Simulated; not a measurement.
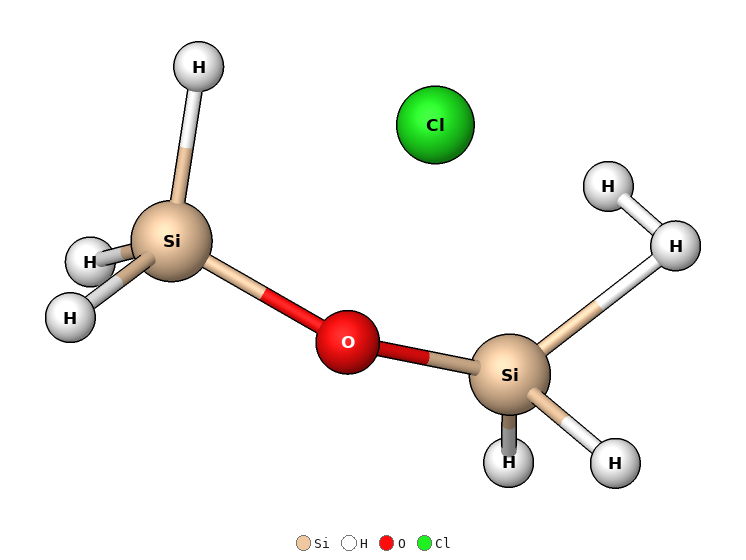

Sticks follow a distance rule. Harmonic vibrations computed with RKS PBE0-D4/def2-TZVP at a stationary point of the same level.

How many imaginary frequencies does it have?

A first-order saddle point: one imaginary frequency, 764i cm⁻¹.

How many vibrational modes are there, and where do they lie?

27 modes: 764i, 82, 109, 170, 198, 262, 400, 609, 646, 692, 721, 744, 885, 942, 957, 964, 973, 1019, 1087, 1134, 1524, 2213, 2241, 2257, 2269, 2304, 2471 cm⁻¹.

The PBE0-D4/def2-TZVP vibrational analysis behind this (11 atoms in its input) took 4.2 min on 4 threads of AMD EPYC. The host was shared, and the program was a development build.
